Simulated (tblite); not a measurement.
# C₂H₉FSi₂: geometry relaxation (part 2 of 4)

Continued. System: C₂H₉FSi₂, SMILES FCC[SiH2][SiH3]. Method: GFN2-xTB geometry optimisation, gas phase (tblite 0.8.0). 

Geometry of the input (Å):
```
F  -0.8860  1.8357  -0.2877
C  -1.7410  0.7774  -0.2340
C  -1.0039  -0.4634  -0.7341
Si 0.3563  -1.0903  0.3481
Si 2.1099  0.3921  0.4603
H  -2.6050  1.0013  -0.8581
H  -2.0772  0.6688  0.8063
H  -1.7399  -1.2602  -0.8579
H  -0.5948  -0.2481  -1.7283
H  0.8271  -2.3996  -0.1867
H  -0.1926  -1.3714  1.7131
H  3.2479  -0.2154  1.1939
H  2.5740  0.7338  -0.9084
H  1.7245  1.6387  1.1616
```

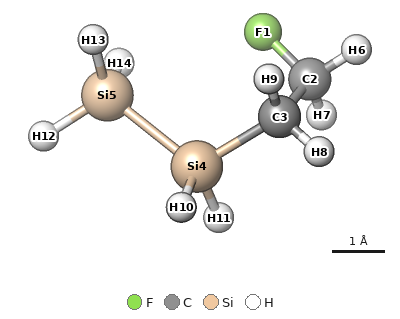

*The geometry at step 42 of the log (ball-and-stick view, seen at a tilt; atoms are numbered from 1 in the order of the input).*

## Trajectory as extended XYZ, continued
```
14
Properties=species:S:1:pos:R:3:forces:R:3 step=28 energy=-463.80005
F    -0.8281    1.7945   -0.2064    0.0080   0.0070  -0.0070
C    -1.7180    0.7417   -0.2400   -0.0030   0.0100  -0.0020
C    -1.0433   -0.5078   -0.7648   -0.0020  -0.0050   0.0070
Si    0.3887   -1.0858    0.3686    0.0100   0.0200  -0.0170
Si    2.1287    0.4330    0.4671    0.0040   0.0040  -0.0020
H    -2.5506    1.0642   -0.8755   -0.0040   0.0220  -0.0060
H    -2.0712    0.6084    0.7877   -0.0200  -0.0140  -0.0050
H    -1.8034   -1.2843   -0.8445   -0.0120  -0.0030   0.0000
H    -0.6837   -0.3111   -1.7757    0.0130  -0.0050   0.0100
H     0.7662   -2.4013   -0.1682    0.0110  -0.0250  -0.0030
H    -0.2592   -1.3555    1.6623    0.0030  -0.0150   0.0330
H     3.2678   -0.1618    1.1790   -0.0070  -0.0010  -0.0150
H     2.6093    0.7941   -0.8706    0.0040   0.0070   0.0080
H     1.7961    1.6715    1.1691   -0.0020  -0.0040   0.0000
14
Properties=species:S:1:pos:R:3:forces:R:3 step=29 energy=-463.80020
F    -0.8262    1.7944   -0.2049   -0.0030  -0.0060  -0.0040
C    -1.7172    0.7423   -0.2405   -0.0120  -0.0030  -0.0010
C    -1.0440   -0.5086   -0.7646   -0.0070   0.0030   0.0020
Si    0.3886   -1.0860    0.3686    0.0080   0.0240  -0.0200
Si    2.1280    0.4332    0.4667    0.0100   0.0080  -0.0010
H    -2.5495    1.0656   -0.8760    0.0030   0.0250  -0.0120
H    -2.0733    0.6067    0.7859   -0.0110  -0.0020   0.0030
H    -1.8055   -1.2841   -0.8440   -0.0020   0.0040   0.0020
H    -0.6845   -0.3123   -1.7756    0.0140  -0.0090   0.0090
H     0.7677   -2.4009   -0.1676    0.0090  -0.0290  -0.0050
H    -0.2575   -1.3549    1.6632    0.0000  -0.0160   0.0340
H     3.2672   -0.1626    1.1778   -0.0090   0.0010  -0.0150
H     2.6100    0.7953   -0.8705    0.0010   0.0070   0.0110
H     1.7955    1.6713    1.1699    0.0000  -0.0070  -0.0030
14
Properties=species:S:1:pos:R:3:forces:R:3 step=31 energy=-463.80047
F    -0.8233    1.7938   -0.2022   -0.0180  -0.0240   0.0040
C    -1.7165    0.7434   -0.2414   -0.0220  -0.0150  -0.0020
C    -1.0456   -0.5096   -0.7642   -0.0080   0.0110  -0.0030
Si    0.3884   -1.0854    0.3682   -0.0030  -0.0050   0.0020
Si    2.1272    0.4341    0.4655    0.0060   0.0080  -0.0020
H    -2.5471    1.0692   -0.8781    0.0110   0.0260  -0.0160
H    -2.0776    0.6040    0.7828    0.0020   0.0190   0.0080
H    -1.8101   -1.2828   -0.8434    0.0140   0.0070   0.0060
H    -0.6848   -0.3150   -1.7750    0.0110  -0.0110   0.0040
H     0.7710   -2.4012   -0.1666   -0.0010  -0.0110   0.0000
H    -0.2536   -1.3550    1.6668    0.0080  -0.0100   0.0030
H     3.2657   -0.1642    1.1746   -0.0010  -0.0010  -0.0070
H     2.6116    0.7979   -0.8699   -0.0010   0.0090   0.0040
H     1.7940    1.6704    1.1710    0.0020  -0.0030  -0.0010
14
Properties=species:S:1:pos:R:3:forces:R:3 step=32 energy=-463.80058
F    -0.8223    1.7927   -0.2006   -0.0160  -0.0220   0.0080
C    -1.7168    0.7434   -0.2418   -0.0190  -0.0100  -0.0030
C    -1.0465   -0.5099   -0.7642   -0.0030   0.0060   0.0000
Si    0.3883   -1.0851    0.3679   -0.0050  -0.0200   0.0130
Si    2.1270    0.4347    0.4651   -0.0010   0.0020  -0.0020
H    -2.5456    1.0716   -0.8795    0.0080   0.0200  -0.0160
H    -2.0794    0.6032    0.7817    0.0020   0.0230   0.0070
H    -1.8117   -1.2822   -0.8428    0.0150   0.0010   0.0060
H    -0.6849   -0.3167   -1.7749    0.0080  -0.0070   0.0020
H     0.7724   -2.4017   -0.1662   -0.0070   0.0030   0.0040
H    -0.2520   -1.3551    1.6684    0.0130  -0.0060  -0.0140
H     3.2650   -0.1648    1.1730    0.0050  -0.0030  -0.0020
H     2.6123    0.7994   -0.8694   -0.0010   0.0110  -0.0030
H     1.7936    1.6700    1.1716    0.0020   0.0010   0.0010
14
Properties=species:S:1:pos:R:3:forces:R:3 step=34 energy=-463.80079
F    -0.8201    1.7885   -0.1962    0.0020   0.0020   0.0120
C    -1.7180    0.7429   -0.2428   -0.0020   0.0080  -0.0020
C    -1.0484   -0.5107   -0.7642    0.0080  -0.0080   0.0070
Si    0.3880   -1.0852    0.3673    0.0000  -0.0170   0.0140
Si    2.1267    0.4361    0.4641   -0.0110  -0.0100  -0.0030
H    -2.5420    1.0783   -0.8831   -0.0010  -0.0010  -0.0120
H    -2.0833    0.6022    0.7798   -0.0080   0.0190   0.0010
H    -1.8140   -1.2820   -0.8405    0.0060  -0.0160   0.0000
H    -0.6856   -0.3209   -1.7752    0.0000   0.0010   0.0000
H     0.7741   -2.4026   -0.1651   -0.0140   0.0150   0.0050
H    -0.2492   -1.3547    1.6697    0.0120  -0.0050  -0.0190
H     3.2642   -0.1658    1.1702    0.0090  -0.0040   0.0020
H     2.6134    0.8036   -0.8688   -0.0020   0.0120  -0.0090
H     1.7934    1.6698    1.1729    0.0010   0.0050   0.0040
14
Properties=species:S:1:pos:R:3:forces:R:3 step=36 energy=-463.80092
F    -0.8185    1.7859   -0.1928    0.0110   0.0140   0.0100
C    -1.7189    0.7428   -0.2435    0.0100   0.0080   0.0010
C    -1.0492   -0.5116   -0.7638    0.0030  -0.0060   0.0070
Si    0.3880   -1.0861    0.3675    0.0040   0.0120  -0.0060
Si    2.1259    0.4365    0.4634    0.0000  -0.0050  -0.0010
H    -2.5398    1.0828   -0.8859    0.0020  -0.0160  -0.0070
H    -2.0864    0.6030    0.7785   -0.0150   0.0120  -0.0060
H    -1.8146   -1.2831   -0.8389    0.0040  -0.0160  -0.0010
H    -0.6860   -0.3235   -1.7751   -0.0040   0.0030   0.0050
H     0.7743   -2.4026   -0.1643   -0.0110   0.0000  -0.0030
H    -0.2469   -1.3548    1.6694   -0.0010  -0.0100   0.0050
H     3.2642   -0.1667    1.1686    0.0020   0.0000  -0.0020
H     2.6138    0.8069   -0.8688   -0.0080   0.0070  -0.0010
H     1.7935    1.6699    1.1740    0.0020  -0.0040   0.0000
14
Properties=species:S:1:pos:R:3:forces:R:3 step=37 energy=-463.80099
F    -0.8179    1.7856   -0.1913    0.0100   0.0120   0.0060
C    -1.7192    0.7432   -0.2439    0.0110   0.0040   0.0020
C    -1.0493   -0.5120   -0.7633   -0.0030   0.0000   0.0050
Si    0.3881   -1.0865    0.3678    0.0030   0.0210  -0.0120
Si    2.1255    0.4363    0.4630    0.0090   0.0030   0.0000
H    -2.5390    1.0840   -0.8874    0.0080  -0.0190  -0.0050
H    -2.0882    0.6041    0.7778   -0.0150   0.0080  -0.0090
H    -1.8146   -1.2840   -0.8384    0.0070  -0.0100   0.0000
H    -0.6859   -0.3242   -1.7747   -0.0050   0.0020   0.0080
H     0.7741   -2.4025   -0.1639   -0.0080  -0.0080  -0.0070
H    -0.2455   -1.3555    1.6695   -0.0070  -0.0110   0.0150
H     3.2642   -0.1672    1.1677   -0.0020   0.0030  -0.0050
H     2.6137    0.8085   -0.8690   -0.0110   0.0040   0.0030
H     1.7934    1.6697    1.1744    0.0030  -0.0090  -0.0020
14
Properties=species:S:1:pos:R:3:forces:R:3 step=39 energy=-463.80119
F    -0.8158    1.7852   -0.1866   -0.0010  -0.0040  -0.0080
C    -1.7194    0.7444   -0.2448    0.0050  -0.0070   0.0030
C    -1.0501   -0.5131   -0.7613   -0.0090   0.0150   0.0000
Si    0.3883   -1.0864    0.3684   -0.0010   0.0140  -0.0050
Si    2.1248    0.4362    0.4616    0.0210   0.0150   0.0020
H    -2.5358    1.0861   -0.8928    0.0210  -0.0150   0.0000
H    -2.0945    0.6081    0.7752   -0.0110  -0.0040  -0.0120
H    -1.8145   -1.2865   -0.8374    0.0100   0.0120   0.0080
H    -0.6856   -0.3263   -1.7727   -0.0060   0.0020   0.0090
H     0.7730   -2.4024   -0.1634   -0.0030  -0.0140  -0.0130
H    -0.2411   -1.3588    1.6712   -0.0110  -0.0060   0.0170
H     3.2643   -0.1687    1.1645   -0.0040   0.0050  -0.0070
H     2.6127    0.8135   -0.8693   -0.0140  -0.0020   0.0070
H     1.7931    1.6685    1.1755    0.0040  -0.0120  -0.0010
14
Properties=species:S:1:pos:R:3:forces:R:3 step=41 energy=-463.80134
F    -0.8131    1.7836   -0.1819   -0.0050  -0.0100  -0.0120
C    -1.7190    0.7450   -0.2454   -0.0020  -0.0050   0.0010
C    -1.0513   -0.5138   -0.7598    0.0070   0.0070   0.0030
Si    0.3885   -1.0855    0.3683    0.0020  -0.0120   0.0140
Si    2.1253    0.4372    0.4607    0.0050   0.0040   0.0020
H    -2.5310    1.0878   -0.8977    0.0130  -0.0020  -0.0060
H    -2.1008    0.6104    0.7721   -0.0070  -0.0120  -0.0040
H    -1.8145   -1.2883   -0.8354    0.0020   0.0180   0.0140
H    -0.6868   -0.3288   -1.7712   -0.0030   0.0060   0.0000
H     0.7717   -2.4030   -0.1635   -0.0040   0.0020  -0.0090
H    -0.2385   -1.3611    1.6730   -0.0050   0.0030  -0.0010
H     3.2642   -0.1695    1.1614    0.0070   0.0010  -0.0030
H     2.6112    0.8182   -0.8693   -0.0100  -0.0020  -0.0050
H     1.7934    1.6672    1.1769    0.0020   0.0000   0.0070
14
Properties=species:S:1:pos:R:3:forces:R:3 step=42 energy=-463.80140
F    -0.8118    1.7823   -0.1801   -0.0030  -0.0060  -0.0090
C    -1.7188    0.7449   -0.2456   -0.0030  -0.0010  -0.0010
C    -1.0517   -0.5139   -0.7594    0.0150  -0.0010   0.0050
Si    0.3886   -1.0852    0.3684    0.0050  -0.0160   0.0160
Si    2.1258    0.4378    0.4604   -0.0060  -0.0040   0.0020
H    -2.5286    1.0888   -0.8995    0.0030   0.0020  -0.0110
H    -2.1033    0.6104    0.7707   -0.0050  -0.0120   0.0010
H    -1.8146   -1.2885   -0.8339   -0.0040   0.0140   0.0140
H    -0.6879   -0.3299   -1.7711    0.0000   0.0070  -0.0040
H     0.7712   -2.4032   -0.1638   -0.0050   0.0080  -0.0070
H    -0.2382   -1.3613    1.6734   -0.0020   0.0040  -0.0050
H     3.2644   -0.1697    1.1603    0.0110  -0.0010  -0.0010
H     2.6104    0.8200   -0.8692   -0.0070  -0.0010  -0.0090
H     1.7938    1.6669    1.1776    0.0010   0.0050   0.0100
14
Properties=species:S:1:pos:R:3:forces:R:3 step=44 energy=-463.80154
F    -0.8088    1.7790   -0.1762    0.0020   0.0100   0.0040
C    -1.7185    0.7447   -0.2462   -0.0010   0.0040  -0.0050
C    -1.0517   -0.5144   -0.7577    0.0170  -0.0130   0.0050
Si    0.3894   -1.0854    0.3695    0.0070  -0.0070   0.0050
Si    2.1264    0.4391    0.4599   -0.0170  -0.0150   0.0030
H    -2.5223    1.0914   -0.9052   -0.0130   0.0050  -0.0160
H    -2.1104    0.6101    0.7671    0.0030  -0.0070   0.0060
H    -1.8149   -1.2884   -0.8293   -0.0120   0.0000   0.0090
H    -0.6903   -0.3321   -1.7705    0.0090   0.0040  -0.0050
H     0.7695   -2.4033   -0.1652   -0.0020   0.0100  -0.0030
H    -0.2373   -1.3620    1.6743   -0.0020   0.0040  -0.0030
H     3.2656   -0.1702    1.1572    0.0150   0.0000  -0.0020
H     2.6078    0.8247   -0.8699   -0.0060  -0.0020  -0.0100
H     1.7948    1.6662    1.1804    0.0010   0.0080   0.0120
14
Properties=species:S:1:pos:R:3:forces:R:3 step=46 energy=-463.80165
F    -0.8083    1.7787   -0.1749   -0.0020   0.0120   0.0120
C    -1.7187    0.7451   -0.2470    0.0010   0.0030  -0.0070
C    -1.0504   -0.5146   -0.7557   -0.0030  -0.0030  -0.0020
Si    0.3903   -1.0865    0.3715   -0.0020   0.0060  -0.0060
Si    2.1261    0.4389    0.4597   -0.0030  -0.0030   0.0050
H    -2.5195    1.0919   -0.9102   -0.0080   0.0010  -0.0060
H    -2.1151    0.6110    0.7650    0.0100   0.0000  -0.0040
H    -1.8149   -1.2876   -0.8263   -0.0050  -0.0050   0.0040
H    -0.6897   -0.3321   -1.7689    0.0110  -0.0070   0.0030
H     0.7678   -2.4031   -0.1667    0.0040  -0.0010  -0.0030
H    -0.2358   -1.3641    1.6758   -0.0040   0.0020   0.0040
H     3.2674   -0.1707    1.1544    0.0080   0.0050  -0.0070
H     2.6049    0.8271   -0.8710   -0.0100  -0.0060   0.0020
H     1.7952    1.6655    1.1826    0.0040  -0.0020   0.0060
14
Properties=species:S:1:pos:R:3:forces:R:3 step=47 energy=-463.80169
F    -0.8090    1.7796   -0.1752   -0.0060   0.0070   0.0100
C    -1.7189    0.7454   -0.2473    0.0010   0.0020  -0.0060
C    -1.0498   -0.5145   -0.7552   -0.0100   0.0040  -0.0040
Si    0.3905   -1.0869    0.3722   -0.0070   0.0060  -0.0060
Si    2.1259    0.4385    0.4598    0.0040   0.0030   0.0050
H    -2.5198    1.0912   -0.9114   -0.0010  -0.0010   0.0010
H    -2.1155    0.6115    0.7648    0.0100   0.0010  -0.0080
H    -1.8148   -1.2872   -0.8259    0.0010  -0.0040   0.0020
H    -0.6885   -0.3315   -1.7682    0.0090  -0.0110   0.0050
H     0.7674   -2.4030   -0.1673    0.0050  -0.0030  -0.0030
H    -0.2354   -1.3650    1.6765   -0.0040   0.0020   0.0030
H     3.2682   -0.1707    1.1537    0.0040   0.0060  -0.0090
H     2.6038    0.8270   -0.8714   -0.0120  -0.0070   0.0060
H     1.7952    1.6652    1.1831    0.0040  -0.0060   0.0040
14
Properties=species:S:1:pos:R:3:forces:R:3 step=49 energy=-463.80179
F    -0.8102    1.7816   -0.1741   -0.0110  -0.0040  -0.0010
C    -1.7191    0.7463   -0.2486    0.0000   0.0020   0.0000
C    -1.0492   -0.5144   -0.7540   -0.0130   0.0130  -0.0040
Si    0.3906   -1.0874    0.3733   -0.0100  -0.0010   0.0030
Si    2.1255    0.4379    0.4605    0.0110   0.0090   0.0040
H    -2.5194    1.0906   -0.9151    0.0120   0.0000   0.0140
H    -2.1167    0.6123    0.7631    0.0020   0.0030  -0.0110
H    -1.8150   -1.2867   -0.8239    0.0100   0.0030  -0.0060
H    -0.6857   -0.3319   -1.7664    0.0010  -0.0170   0.0030
H     0.7668   -2.4028   -0.1690    0.0050   0.0000   0.0020
H    -0.2348   -1.3666    1.6781   -0.0010   0.0030  -0.0050
H     3.2707   -0.1703    1.1508    0.0010   0.0060  -0.0090
H     2.6000    0.8268   -0.8719   -0.0120  -0.0060   0.0080
H     1.7958    1.6642    1.1853    0.0050  -0.0090   0.0020
14
Properties=species:S:1:pos:R:3:forces:R:3 step=50 energy=-463.80185
F    -0.8100    1.7816   -0.1715   -0.0090  -0.0060  -0.0070
C    -1.7190    0.7468   -0.2497    0.0000   0.0020   0.0040
C    -1.0494   -0.5145   -0.7534   -0.0050   0.0100  -0.0020
Si    0.3904   -1.0874    0.3738   -0.0070  -0.0040   0.0070
Si    2.1255    0.4380    0.4610    0.0070   0.0050   0.0020
H    -2.5175    1.0915   -0.9181    0.0130   0.0030   0.0160
H    -2.1186    0.6123    0.7609   -0.0060   0.0030  -0.0060
H    -1.8154   -1.2867   -0.8216    0.0100   0.0040  -0.0110
H    -0.6849   -0.3338   -1.7656   -0.0030  -0.0170  -0.0030
H     0.7665   -2.4026   -0.1700    0.0040   0.0040   0.0050
H    -0.2346   -1.3668    1.6789    0.0000   0.0020  -0.0070
H     3.2725   -0.1699    1.1481    0.0020   0.0040  -0.0070
H     2.5969    0.8277   -0.8720   -0.0100  -0.0030   0.0040
H     1.7967    1.6633    1.1876    0.0040  -0.0070   0.0030
14
Properties=species:S:1:pos:R:3:forces:R:3 step=52 energy=-463.80194
F    -0.8079    1.7798   -0.1657    0.0010   0.0020  -0.0100
C    -1.7185    0.7473   -0.2513    0.0010   0.0000   0.0060
C    -1.0503   -0.5151   -0.7526    0.0100  -0.0030   0.0000
Si    0.3902   -1.0872    0.3742    0.0040   0.0010   0.0050
Si    2.1256    0.4389    0.4616   -0.0060  -0.0060   0.0010
H    -2.5122    1.0953   -0.9229    0.0010   0.0060   0.0060
H    -2.1236    0.6116    0.7565   -0.0120   0.0020   0.0080
H    -1.8162   -1.2874   -0.8174    0.0030   0.0020  -0.0140
H    -0.6857   -0.3390   -1.7654   -0.0040  -0.0090  -0.0100
H     0.7664   -2.4021   -0.1710    0.0020   0.0080   0.0090
H    -0.2343   -1.3660    1.6791   -0.0020  -0.0020  -0.0010
H     3.2752   -0.1693    1.1434    0.0060  -0.0010  -0.0030
H     2.5920    0.8307   -0.8720   -0.0060   0.0010  -0.0040
H     1.7986    1.6620    1.1918    0.0020  -0.0010   0.0060
14
Properties=species:S:1:pos:R:3:forces:R:3 step=54 energy=-463.80201
F    -0.8064    1.7786   -0.1618    0.0100   0.0050  -0.0040
C    -1.7181    0.7477   -0.2522    0.0010  -0.0040   0.0000
C    -1.0503   -0.5156   -0.7519    0.0090  -0.0080  -0.0020
Si    0.3903   -1.0870    0.3752    0.0050   0.0070  -0.0010
Si    2.1254    0.4392    0.4622   -0.0060  -0.0060   0.0000
H    -2.5076    1.0987   -0.9265   -0.0100   0.0040  -0.0040
H    -2.1289    0.6117    0.7533   -0.0040   0.0020   0.0100
H    -1.8165   -1.2876   -0.8153   -0.0040  -0.0020  -0.0080
H    -0.6864   -0.3442   -1.7657   -0.0010   0.0050  -0.0070
H     0.7665   -2.4010   -0.1710    0.0040   0.0010   0.0080
H    -0.2340   -1.3659    1.6796   -0.0060  -0.0040   0.0080
H     3.2779   -0.1690    1.1388    0.0060  -0.0030  -0.0020
H     2.5871    0.8333   -0.8723   -0.0050   0.0030  -0.0060
H     1.8002    1.6606    1.1959    0.0010   0.0010   0.0070
14
Properties=species:S:1:pos:R:3:forces:R:3 step=55 energy=-463.80205
F    -0.8067    1.7792   -0.1617    0.0090   0.0010  -0.0010
C    -1.7180    0.7480   -0.2524    0.0000  -0.0040  -0.0030
C    -1.0498   -0.5156   -0.7516    0.0020  -0.0050  -0.0030
Si    0.3904   -1.0870    0.3760    0.0010   0.0060  -0.0010
Si    2.1252    0.4389    0.4626    0.0000  -0.0010   0.0000
H    -2.5070    1.0991   -0.9273   -0.0100   0.0010  -0.0050
H    -2.1303    0.6122    0.7528    0.0020   0.0010   0.0040
H    -1.8163   -1.2874   -0.8155   -0.0030  -0.0030  -0.0030
H    -0.6857   -0.3454   -1.7657   -0.0010   0.0100  -0.0020
H     0.7667   -2.4005   -0.1709    0.0050  -0.0020   0.0080
H    -0.2340   -1.3665    1.6801   -0.0060  -0.0040   0.0080
H     3.2793   -0.1688    1.1371    0.0040  -0.0030  -0.0030
H     2.5848    0.8334   -0.8725   -0.0050   0.0040  -0.0050
H     1.8008    1.6599    1.1973    0.0010   0.0000   0.0060
14
Properties=species:S:1:pos:R:3:forces:R:3 step=57 energy=-463.80209
F    -0.8082    1.7812   -0.1640    0.0030  -0.0100  -0.0010
C    -1.7183    0.7482   -0.2524   -0.0010   0.0000  -0.0040
C    -1.0489   -0.5152   -0.7517   -0.0080   0.0030  -0.0030
Si    0.3903   -1.0871    0.3771   -0.0060  -0.0020   0.0040
Si    2.1251    0.4380    0.4632    0.0060   0.0060  -0.0010
H    -2.5089    1.0977   -0.9268   -0.0010  -0.0020   0.0010
H    -2.1295    0.6131    0.7536    0.0090   0.0010  -0.0060
H    -1.8156   -1.2867   -0.8173    0.0000  -0.0030   0.0000
H    -0.6839   -0.3445   -1.7655   -0.0010   0.0120   0.0040
H     0.7671   -2.4002   -0.1704    0.0050  -0.0030   0.0080
H    -0.2346   -1.3679    1.6812   -0.0030  -0.0010   0.0010
H     3.2810   -0.1685    1.1361    0.0000  -0.0030  -0.0040
H     2.5825    0.8320   -0.8731   -0.0050   0.0050  -0.0020
H     1.8012    1.6592    1.1983    0.0020  -0.0020   0.0040
```

Time and hardware: the GFN2-xTB geometry optimisation behind this (14 atoms in its input) took 0.49 s of wall time on one thread of Arm Neoverse V1, with a peak memory of 0.18 GiB. The host was shared with other jobs, which can slow a run.
